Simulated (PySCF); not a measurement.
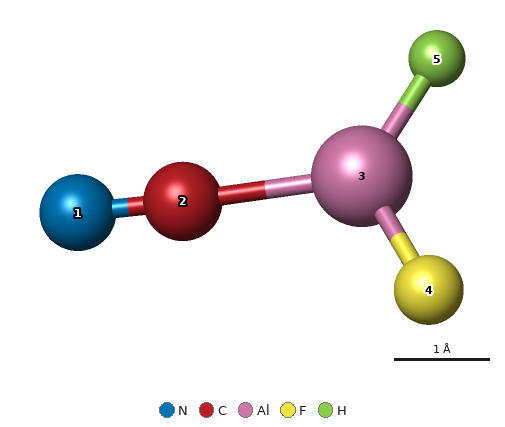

The input geometry (ball-and-stick view, seen at a tilt; atoms are numbered from 1 in the order of the input). Sticks mark near contacts. Bond lengths as drawn: Al–C 1.94 Å, Al–F 1.65 Å, Al–H 1.55 Å and C–N 1.14 Å.

Frequency calculation, with input and output: CHAlFN

System: CHAlFN, SMILES N#[C][AlH][F].
Method: HF/pcseg-1, RHF, dispersion D3(0) (PySCF 2.14.0).

The geometry was optimised with HF/pcseg-1 symmetrised.

Input file (job.py)
```python
import numpy
from pyscf import gto, scf, symm
from pyscf.hessian import thermo

mol = gto.M(
    atom='input.xyz',
    spin=0,
    verbose=3,
    max_memory=1860,
    basis='pcseg-1',
)

calc0 = scf.RHF(mol)
calc0.disp = 'd3zero'
calc0.kernel()

e_tot = calc0.e_tot
print(f'total energy: {e_tot:.8f} hartree')
hess = calc0.Hessian().kernel()
modes = thermo.harmonic_analysis(mol, hess)
print('frequencies (1/cm)', numpy.round(modes['freq_wavenumber'], 1))
symm.geom.TOLERANCE = 1e-3  # for the symmetry number
th = thermo.thermo(calc0, modes['freq_au'], 298.15, 101325)
thermo.dump_thermo(mol, th)
```

File input.xyz
```
5

N      1.902105    -0.871664     1.160903
C      0.955177    -0.401719     0.741846
Al    -0.676321     0.423461     0.096022
F     -0.958293     0.231247    -1.515229
H     -1.647283     1.205565     1.017552
```

Machine: 1 thread of Arm Neoverse V2, 24 GiB of memory available, shared host.

Run as:
```bash
OMP_NUM_THREADS=1 python job.py
```

Output
```
converged SCF energy = -434.264757086522
total energy: -434.26475709 hartree

WARN: DFTD3 does not support analytical Hessian, using finite difference

WARN: Mole.unit (angstrom) is changed to Bohr

frequencies (1/cm) [ 156.4  244.7  347.4  527.3  571.4  697.6  895.2 2152.5 2534.8]
temperature 298.1500 [K]
pressure 101325.00 [Pa]
Rotational constants [GHz] 22.57609 3.11823 2.73981
Symmetry number 1
Zero-point energy (ZPE) 0.01852 [Eh]   48612.985 [J/mol]
                           tot       elec      trans        rot        vib
Entropy [J/mol/K]       296.189      0.000    162.256    104.287     29.646
Cv [J/mol/K]             62.092      0.000     12.472     12.472     37.148
Cp [J/mol/K]             70.406      0.000     20.786     12.472     37.148
Internal energy [J/mol]                      3718.434   3718.434  53969.973
Internal energy [Eh]   -434.24137  -434.26476
Enthalpy [J/mol]                             6197.391   3718.434  53969.973
Enthalpy [Eh]          -434.24042
Gibbs free energy [J/mol]                  -42179.270 -27374.631  45130.900
Gibbs free energy [Eh] -434.27406
```

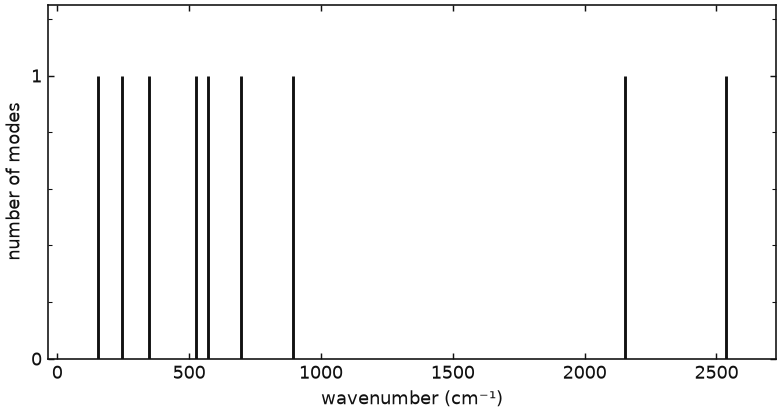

Harmonic vibrational wavenumbers from the force constants; neighbouring modes closer than 11 cm⁻¹ are counted in one stick. 9 modes from 156 to 2535 cm⁻¹, none imaginary.

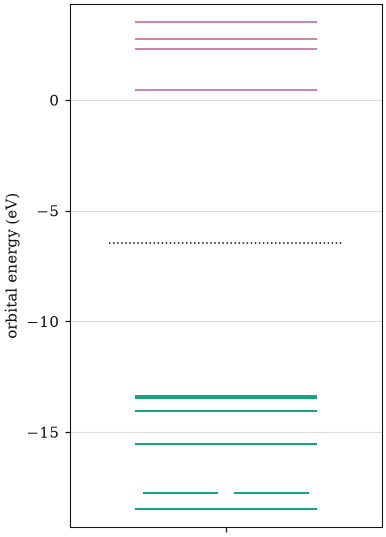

Orbital energies near the frontier; the dotted line parts filled from empty levels, and levels within 0.02 eV of each other stand side by side. Highest filled −13.39 eV, lowest empty 0.43 eV, 13.82 eV apart.

Results in brief

- outcome: converged
- total energy: −434.264757 hartree
- dispersion energy: −0.001694 hartree
- basis functions: 65
- HOMO: −13.40 eV
- LUMO: 0.43 eV
- zero-point energy: 0.018516 hartree
- dipole moment: 3.24 D
- wavenumbers, lowest and highest: 156 and 2535 cm⁻¹
- wall time: 17 s
- peak memory: 0.17 GiB
